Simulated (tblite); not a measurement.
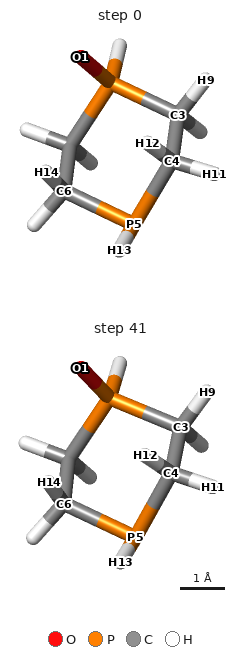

The structure of C4H10OP2 before (top) and after (bottom) a relaxation, at one scale.

The picture is a stick view, seen at a tilt.

Level of theory: GFN2-xTB geometry optimisation, gas phase in tblite. 

Q: Summarise the run.

A: After 41 geometry steps the energy has fallen by 0.324 eV. The largest move after the best rigid fit is that of an H atom, 0.13 Å. By element the largest moves are H 0.13 Å, P 0.11 Å, C 0.06 Å, O 0.05 Å. Some distances before and after: O–P 1.520 → 1.464 Å, C–P 1.801 → 1.832 Å, C–P 1.839 → 1.864 Å, H–P 1.418 → 1.401 Å. Bond angles that change, for instance: P–C–C 113.9° → 107.2°, C–P–H 110.3° → 104.2°, P–C–C 113.0° → 107.2°. The run took 0.21 s on 1 thread of Arm Neoverse V2, on a shared host.
